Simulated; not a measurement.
# Geometry relaxation, with input and output: Al7Ru8 (part 1 of 2)

System: Al7Ru8 (15 atoms in the cell).
Method: DFT r2SCAN, scalar-relativistic, plane waves, PAW, no spin polarisation.

The structure was built on a prototype by a generator; it need not be a known phase. It belongs to a series of runs on one base structure; here: 1 of 8 Al atoms taken out at random, relaxed further on a centred mesh. Figures and captions count atoms from 1; the log counts them from 0 in places.

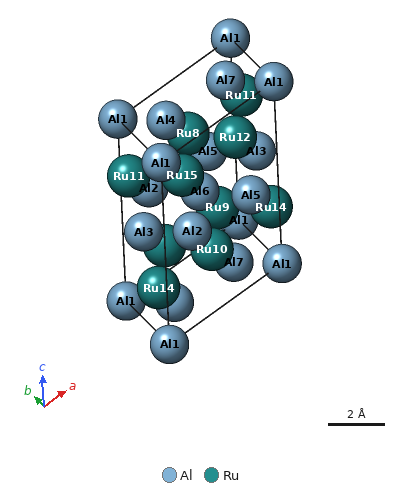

*The structure as given in the input (spheres-only view of the reduced cell, seen slightly off an axis; atoms are numbered from 1 in the order of the input).*

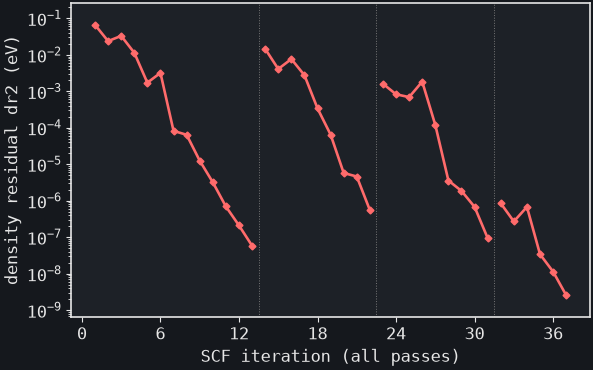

*Convergence of the self-consistent field: density residual dr2 against the SCF iteration. The dotted lines part the SCF passes of the relaxation: geometry steps, rejected trials and re-solves on a re-selected basis.*

The passes take 13, 9, 9 and 6 iterations.

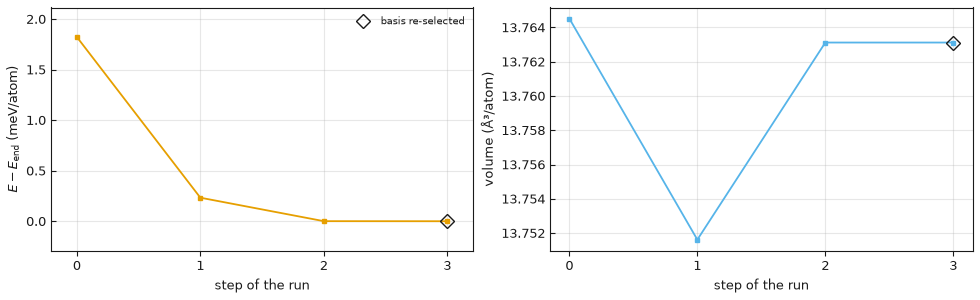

*Progress of the relaxation, step by step (the first geometry is step 0 here and step 1 in the log).*

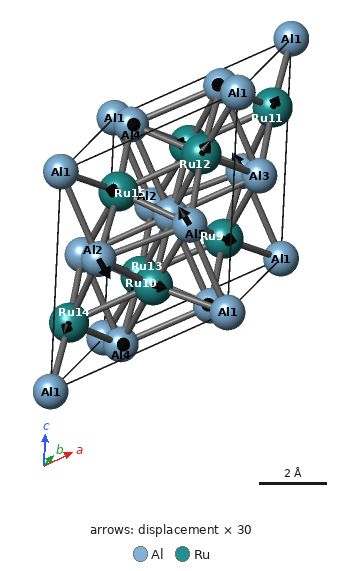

*The starting structure with the displacements (without the part carried along by the change of the cell) as black arrows, magnified 30 times (ball-and-stick view of the reduced cell, seen slightly off an axis).*

The largest move relative to the cell is that of Al2, 0.024 Å. Largest moves by element: Al 0.024 Å, Ru 0.020 Å. The drawn cell changes at constant volume: a 5.850 → 5.888 Å (+0.6 %), b 6.605 → 6.614 Å (+0.1 %), c 6.606 → 6.613 Å (+0.1 %), α 78.9° → 78.5°, β 64.1° → 63.6°, γ 64.1° → 63.6°. Among the contacts that change: Ru12–Ru15 2.749 → 2.792 Å, Ru8–Ru11 2.772 → 2.814 Å, Ru10–Ru14 2.775 → 2.815 Å, Al1–Ru10 2.593 → 2.564 Å. The space group (tolerance 0.01 Å) goes from C2/m (No. 12) to Immm (No. 71). The energy falls by 1.8 meV per atom in 2 geometry steps. The largest force component goes from 0.14 to 0.033 eV/Å. Pressure: 0.09 GPa at the start and −0.07 GPa at the end. A last SCF at the same geometry on a re-selected plane-wave basis shifts the energy by next to nothing (0.0 meV per atom). (Atoms are counted from 1 in the order of the input.)

The input that produced these results follows, with the program's output.

Input:
```yaml
crystal:
  lattice:
    - [-5.8503479655, -0.018451228, 0.0184705683]
    - [-2.9067227548, 5.9316101489, 0.0034033802]
    - [-2.9067034145, -0.0033937101, -5.9313865158]
  atoms:
    - { symbol: Al, position: [0.9993914996, 0.0007080012, 0.0011966858] }
    - { symbol: Al, position: [0.7588067666, 0.4851858352, 0.9996242591] }
    - { symbol: Al, position: [0.9995605785, 0.5007585479, 0.5014401036] }
    - { symbol: Al, position: [0.7583714768, 0.9993199912, 0.4862306234] }
    - { symbol: Al, position: [0.240901881, 0.5155094596, 0.0025824026] }
    - { symbol: Al, position: [0.5003740809, 0.5005326075, 0.5008687703] }
    - { symbol: Al, position: [0.2412088504, 0.0019294919, 0.5161788879] }
    - { symbol: Ru, position: [0.4898876834, 0.2470395268, 0.247526577] }
    - { symbol: Ru, position: [0.2649461924, 0.7546974281, 0.2466445735] }
    - { symbol: Ru, position: [0.5090746225, 0.7543753123, 0.7547822809] }
    - { symbol: Ru, position: [0.0160375195, 0.2470510442, 0.247520663] }
    - { symbol: Ru, position: [0.2647768169, 0.2464201498, 0.7550484827] }
    - { symbol: Ru, position: [0.7347707312, 0.754687179, 0.246649207] }
    - { symbol: Ru, position: [0.9838349307, 0.7539710873, 0.7543315176] }
    - { symbol: Ru, position: [0.7347141742, 0.2462827679, 0.7551392446] }
  symmetry: { detect: false }
basis:
  ecutwfc: 500
kpoints:
  mp_grid: { grid: [4, 4, 4] }
hamiltonian:
  xc: r2scan
scf:
  occupations: { method: gaussian, width: 0.1 }
  lower_state_search: "off"
output:
  forces: true
  stress: true
  eigenvalues: true
relax:
  adjacent_minimum: "off"
  f_tol: 0.04
  max_steps: 25
  cell: { stress_tol: 0.3 }
```

Launch command:
```bash
dft run input.yaml --threads 4 --pin off --max-ram 9216MiB --backend cpu --events-out ev --progress --plain --runs-dir out
```

Output:
```
Engine: dft, x86_64-unknown-linux-gnu
Pseudopotentials: kind: paw
Pseudopotential: Al, paw, valence charge 3, recommended cutoff 500 eV (meta_gga), Al.paw
Pseudopotential: Ru, paw, valence charge 16, recommended cutoff 500 eV (meta_gga), Ru.paw
Functional definition: r2SCAN
  parameter k0 = 0.174
  parameter k1 = 0.065
  parameter a1 = 4.9479
  exchange = r2scan_x(k0 = k0, k1 = k1, a1 = a1)
  correlation = r2scan_c
Crystal: 15 atoms, lattice volume = 206.468 Å³
Basis set: ecut = 500 eV, 5243 PW (Γ), exchange–correlation on 180×200×200 points (64 copies of the dense FFT grid, shifted against one another)
Bands: 90, of which v1, the nominal top of the filled ones, is band 75 counted from 1 (74 counted from 0)
Symmetry: 1 space group operations
k-points: 36 of 64 (time reversal used)
Non-local potential: Al, projectors of the file, l = 0: 2, l = 1: 2, l = 2: 1
Non-local potential: Ru, projectors of the file, l = 0: 3, l = 1: 2, l = 2: 2, l = 3: 1
PAW form: soft (Blöchl's): semilocal exchange-correlation on the pseudo side does not see the compensation charge
PAW frozen core: Al, regenerated for the run's functional (the file was generated under x = pbe(κ = 0.804, μ = 0.2195149727645171), c = pbe(β = 0.06672455060314922))
PAW frozen core: Ru, regenerated for the run's functional (the file was generated under x = pbe(κ = 0.804, μ = 0.2195149727645171), c = pbe(β = 0.06672455060314922))
PAW one-centre angular grid: Al, 302 points (default); XC on 160 Gauss nodes
PAW one-centre angular grid: Ru, 590 points (default); XC on 160 Gauss nodes
Initial density: superposition of atomic densities (neutral atoms: chi_scale 0, normalization atom), corrected by the library's trained network
Initial wavefunctions: pseudopotential atomic-orbital guess
Functional: x = r2scan, c = r2scan; τ floored in thin density (d = 2e-4 eV/Å³)
SCF iter   1: F=-50915.283826 eV  HF=-50915.173057 eV  |F-HF|=1.11e-1  |Δ(HF+E_count)|=         —  Δρ=8.35e-3  dr2=6.63e-2  dr2_τ=1.65e-1  ethr=1.77e-3  ⟨swp⟩=7.1  Hψ=12983  notcnv=0  defer=32
preconditioner: auto → Kerker (q_TF=auto, 2.584 Å⁻¹)  [metal: Δε(μ)=0.013 eV  Ē_g=5.863 eV  σ=0.100 eV  W_gap=0.07  n_scr=62 (ndim 8)  ℏωp=23.8 eV  f_vac=0.000  D(μ)=14.35/eV (n_scr^D=150)]
SCF iter   2: F=-50915.305743 eV  HF=-50915.311909 eV  |F-HF|=6.17e-3  |Δ(HF+E_count)|=   1.39e-1  Δρ=4.66e-3  dr2=2.38e-2  dr2_τ=1.10e-3  ethr=4.45e-5  ⟨swp⟩=2.0  Hψ=5786  notcnv=0  defer=136
SCF iter   3: F=-50915.285451 eV  HF=-50915.313282 eV  |F-HF|=2.78e-2  |Δ(HF+E_count)|=   1.37e-3  Δρ=2.97e-3  dr2=3.31e-2  dr2_τ=2.64e-3  ethr=1.60e-5  ⟨swp⟩=2.6  Hψ=5461  notcnv=0  defer=136
SCF iter   4: F=-50915.302277 eV  HF=-50915.311820 eV  |F-HF|=9.54e-3  |Δ(HF+E_count)|=   1.46e-3  Δρ=1.68e-3  dr2=1.14e-2  dr2_τ=1.00e-3  ethr=1.60e-5  ⟨swp⟩=2.0  Hψ=3961  notcnv=0  defer=136
SCF iter   5: F=-50915.309925 eV  HF=-50915.311205 eV  |F-HF|=1.28e-3  |Δ(HF+E_count)|=   6.15e-4  Δρ=6.43e-4  dr2=1.72e-3  dr2_τ=3.58e-5  ethr=7.63e-6  ⟨swp⟩=1.0  Hψ=3218  notcnv=0  defer=136
SCF iter   6: F=-50915.308327 eV  HF=-50915.311226 eV  |F-HF|=2.90e-3  |Δ(HF+E_count)|=   2.17e-5  Δρ=7.70e-4  dr2=3.20e-3  dr2_τ=1.79e-4  ethr=1.16e-6  ⟨swp⟩=2.0  Hψ=3842  notcnv=0  defer=136
SCF iter   7: F=-50915.311030 eV  HF=-50915.311080 eV  |F-HF|=5.01e-5  |Δ(HF+E_count)|=   1.46e-4  Δρ=1.38e-4  dr2=8.20e-5  dr2_τ=4.44e-6  ethr=1.16e-6  ⟨swp⟩=1.1  Hψ=3231  notcnv=0  defer=136
SCF iter   8: F=-50915.311004 eV  HF=-50915.311052 eV  |F-HF|=4.76e-5  |Δ(HF+E_count)|=   2.80e-5  Δρ=1.22e-4  dr2=6.42e-5  dr2_τ=4.72e-6  ethr=5.50e-8  ⟨swp⟩=2.1  Hψ=3991  notcnv=0  defer=145
SCF iter   9: F=-50915.311042 eV  HF=-50915.311050 eV  |F-HF|=7.84e-6  |Δ(HF+E_count)|=   2.48e-6  Δρ=5.69e-5  dr2=1.25e-5  dr2_τ=1.47e-7  ethr=4.31e-8  ⟨swp⟩=1.0  Hψ=3075  notcnv=0  defer=145
SCF iter  10: F=-50915.311047 eV  HF=-50915.311049 eV  |F-HF|=2.57e-6  |Δ(HF+E_count)|=   4.12e-7  Δρ=2.76e-5  dr2=3.20e-6  dr2_τ=1.85e-7  ethr=8.40e-9  ⟨swp⟩=2.1  Hψ=3726  notcnv=0  defer=145
SCF iter  11: F=-50915.311048 eV  HF=-50915.311049 eV  |F-HF|=5.42e-7  |Δ(HF+E_count)|=   2.27e-7  Δρ=1.37e-5  dr2=6.93e-7  dr2_τ=6.79e-8  ethr=2.15e-9  ⟨swp⟩=2.1  Hψ=4096  notcnv=0  defer=145
SCF iter  12: F=-50915.311049 eV  HF=-50915.311049 eV  |F-HF|=1.76e-7  |Δ(HF+E_count)|=   3.33e-8  Δρ=7.02e-6  dr2=2.09e-7  dr2_τ=1.22e-8  ethr=4.65e-10  ⟨swp⟩=1.5  Hψ=3300  notcnv=0  defer=145
SCF iter  13: F=-50915.311049 eV  HF=-50915.311049 eV  |F-HF|=4.46e-8  |Δ(HF+E_count)|=   9.26e-9  Δρ=4.07e-6  dr2=5.82e-8  dr2_τ=5.42e-9  ethr=6.71e-11  ⟨swp⟩=11.7  Hψ=12224  notcnv=0
SCF 1 converged in 13 iterations: F = -50915.311049 eV  dr2 = 5.82e-8
  greatest PAW one-centre occupation: 0.998 electrons in one spin orbital (limit 2), on the Ru atom at site 13 (counted from 0), in its partial waves of l = 1
relax step   1: F+E_penalty+E_count = -50915.31104885 eV  Δ(F+E_penalty+E_count) = +0.000e0 eV  max|allowed force component| = 1.417e-1 eV/Å  Δτ_max = 0.0000 Å  P = +0.091 GPa  Ω = 206.468 Å³  (13 SCF iters, dr2 threshold 1.00e-7 eV, accepted)
Crystal: 15 atoms, lattice volume = 206.274 Å³
Basis set: ecut = 500 eV, 5207 PW (Γ), exchange–correlation on 180×200×200 points (64 copies of the dense FFT grid, shifted against one another)
Initial density: handed on by an earlier stage of this run
Initial wavefunctions: those handed on with the density
iter 1 solved again at ethr=9.61e-6 eV; its pass at ethr=3.10e-3 eV (dr2=1.43e-2 eV) is discarded
SCF iter   1: F=-50915.322419 eV  HF=-50915.222523 eV  |F-HF|=9.99e-2  |Δ(HF+E_count)|=         —  Δρ=2.83e-3  dr2=1.46e-2  dr2_τ=2.20e-1  ethr=9.61e-6  ⟨swp⟩=2.0  Hψ=14922  notcnv=0
preconditioner: auto → Kerker (q_TF=auto, 2.584 Å⁻¹)  [metal: Δε(μ)=0.005 eV  Ē_g=5.859 eV  σ=0.100 eV  W_gap=0.03  n_scr=62 (ndim 8)  ℏωp=23.8 eV  f_vac=0.000  D(μ)=14.21/eV (n_scr^D=150)]
SCF iter   2: F=-50915.333121 eV  HF=-50915.334805 eV  |F-HF|=1.68e-3  |Δ(HF+E_count)|=   1.12e-1  Δρ=1.62e-3  dr2=4.09e-3  dr2_τ=1.96e-4  ethr=9.61e-6  ⟨swp⟩=2.0  Hψ=6090  notcnv=0
SCF iter   3: F=-50915.328481 eV  HF=-50915.335319 eV  |F-HF|=6.84e-3  |Δ(HF+E_count)|=   5.14e-4  Δρ=1.24e-3  dr2=7.67e-3  dr2_τ=4.92e-4  ethr=2.74e-6  ⟨swp⟩=2.8  Hψ=4956  notcnv=0
SCF iter   4: F=-50915.332600 eV  HF=-50915.335084 eV  |F-HF|=2.48e-3  |Δ(HF+E_count)|=   2.35e-4  Δρ=7.17e-4  dr2=2.76e-3  dr2_τ=1.90e-4  ethr=2.74e-6  ⟨swp⟩=1.7  Hψ=3562  notcnv=0
SCF iter   5: F=-50915.334669 eV  HF=-50915.334961 eV  |F-HF|=2.92e-4  |Δ(HF+E_count)|=   1.23e-4  Δρ=2.68e-4  dr2=3.40e-4  dr2_τ=1.67e-5  ethr=1.85e-6  ⟨swp⟩=1.0  Hψ=3384  notcnv=0
SCF iter   6: F=-50915.334855 eV  HF=-50915.334905 eV  |F-HF|=5.01e-5  |Δ(HF+E_count)|=   5.58e-5  Δρ=1.34e-4  dr2=6.49e-5  dr2_τ=3.65e-6  ethr=2.28e-7  ⟨swp⟩=1.0  Hψ=3248  notcnv=0
SCF iter   7: F=-50915.334894 eV  HF=-50915.334898 eV  |F-HF|=3.95e-6  |Δ(HF+E_count)|=   7.28e-6  Δρ=4.47e-5  dr2=5.74e-6  dr2_τ=4.11e-7  ethr=4.35e-8  ⟨swp⟩=2.0  Hψ=4545  notcnv=0
SCF iter   8: F=-50915.334894 eV  HF=-50915.334898 eV  |F-HF|=3.82e-6  |Δ(HF+E_count)|=   1.76e-7  Δρ=3.42e-5  dr2=4.60e-6  dr2_τ=3.91e-7  ethr=3.85e-9  ⟨swp⟩=2.0  Hψ=4231  notcnv=0
SCF iter   9: F=-50915.334897 eV  HF=-50915.334898 eV  |F-HF|=3.40e-7  |Δ(HF+E_count)|=   2.34e-7  Δρ=1.19e-5  dr2=5.51e-7  dr2_τ=3.61e-8  ethr=1.01e-9  ⟨swp⟩=4.4  Hψ=11974  notcnv=0
SCF 2 converged in 9 iterations: F = -50915.334897 eV  dr2 = 5.51e-7
relax step   2: F+E_penalty+E_count = -50915.33489733 eV  Δ(F+E_penalty+E_count) = -2.385e-2 eV  max|allowed force component| = 7.622e-2 eV/Å  Δτ_max = 0.0154 Å  P = +0.083 GPa  Ω = 206.274 Å³  energy of the carried Pulay correction = +8.662e-5 eV  (9 SCF iters, dr2 threshold 1.50e-6 eV, accepted)
Crystal: 15 atoms, lattice volume = 206.447 Å³
Basis set: ecut = 500 eV, 5215 PW (Γ), exchange–correlation on 180×200×200 points (64 copies of the dense FFT grid, shifted against one another)
iter 1 solved again at ethr=1.05e-6 eV; its pass at ethr=3.10e-3 eV (dr2=1.56e-3 eV) is discarded
SCF iter   1: F=-50915.336853 eV  HF=-50915.308884 eV  |F-HF|=2.80e-2  |Δ(HF+E_count)|=         —  Δρ=1.30e-3  dr2=1.61e-3  dr2_τ=5.64e-2  ethr=1.05e-6  ⟨swp⟩=3.0  Hψ=13961  notcnv=0
preconditioner: auto → Kerker (q_TF=auto, 2.584 Å⁻¹)  [metal: Δε(μ)=0.003 eV  Ē_g=5.840 eV  σ=0.100 eV  W_gap=0.02  n_scr=62 (ndim 8)  ℏωp=23.8 eV  f_vac=0.000  D(μ)=14.23/eV (n_scr^D=150)]
SCF iter   2: F=-50915.338116 eV  HF=-50915.338275 eV  |F-HF|=1.59e-4  |Δ(HF+E_count)|=   2.94e-2  Δρ=8.13e-4  dr2=8.28e-4  dr2_τ=5.71e-5  ethr=1.05e-6  ⟨swp⟩=2.0  Hψ=6112  notcnv=0
SCF iter   3: F=-50915.337916 eV  HF=-50915.338380 eV  |F-HF|=4.64e-4  |Δ(HF+E_count)|=   1.05e-4  Δρ=5.03e-4  dr2=6.93e-4  dr2_τ=4.99e-5  ethr=5.55e-7  ⟨swp⟩=2.5  Hψ=4740  notcnv=0
SCF iter   4: F=-50915.336782 eV  HF=-50915.338485 eV  |F-HF|=1.70e-3  |Δ(HF+E_count)|=   1.06e-4  Δρ=5.92e-4  dr2=1.84e-3  dr2_τ=1.07e-4  ethr=4.65e-7  ⟨swp⟩=2.2  Hψ=4403  notcnv=0  recentre
SCF iter   5: F=-50915.338315 eV  HF=-50915.338416 eV  |F-HF|=1.01e-4  |Δ(HF+E_count)|=   6.95e-5  Δρ=1.68e-4  dr2=1.19e-4  dr2_τ=6.87e-6  ethr=4.65e-7  ⟨swp⟩=1.3  Hψ=3409  notcnv=0
SCF iter   6: F=-50915.338380 eV  HF=-50915.338381 eV  |F-HF|=8.33e-7  |Δ(HF+E_count)|=   3.51e-5  Δρ=4.20e-5  dr2=3.57e-6  dr2_τ=3.04e-7  ethr=7.96e-8  ⟨swp⟩=1.0  Hψ=3240  notcnv=0
SCF iter   7: F=-50915.338380 eV  HF=-50915.338381 eV  |F-HF|=1.40e-6  |Δ(HF+E_count)|=   5.86e-7  Δρ=2.21e-5  dr2=1.85e-6  dr2_τ=1.53e-7  ethr=2.40e-9  ⟨swp⟩=2.0  Hψ=5928  notcnv=0
SCF iter   8: F=-50915.338381 eV  HF=-50915.338381 eV  |F-HF|=5.24e-7  |Δ(HF+E_count)|=   2.67e-8  Δρ=1.36e-5  dr2=6.76e-7  dr2_τ=7.02e-8  ethr=1.24e-9  ⟨swp⟩=2.2  Hψ=3887  notcnv=0
SCF iter   9: F=-50915.338381 eV  HF=-50915.338381 eV  |F-HF|=5.12e-8  |Δ(HF+E_count)|=   2.69e-8  Δρ=5.31e-6  dr2=9.40e-8  dr2_τ=3.30e-9  ethr=2.44e-10  ⟨swp⟩=5.1  Hψ=10442  notcnv=0
SCF 3 converged in 9 iterations: F = -50915.338381 eV  dr2 = 9.40e-8
  greatest PAW one-centre occupation: 0.998 electrons in one spin orbital (limit 2), on the Ru atom at site 10 (counted from 0), in its partial waves of l = 1
relax step   3: F+E_penalty+E_count = -50915.33838133 eV  Δ(F+E_penalty+E_count) = -3.484e-3 eV  max|allowed force component| = 3.241e-2 eV/Å  Δτ_max = 0.0123 Å  P = -0.071 GPa  Ω = 206.447 Å³  energy of the carried Pulay correction = +9.395e-6 eV  (9 SCF iters, dr2 threshold 3.63e-7 eV, accepted)
Initial wavefunctions: pseudopotential atomic-orbital guess (no wavefunctions were taken with the density)
iter 1 solved again at ethr=1.65e-7 eV; its pass at ethr=3.10e-3 eV (dr2=2.46e-4 eV) is discarded
```

The r2SCAN cell relaxation behind this (15 atoms in its input) needed 2.6 min on 4 threads of Intel Xeon Platinum 8259CL (Skylake/Cascade Lake), with a peak memory of 1.6 GiB. The host was shared, and the program was a development build.
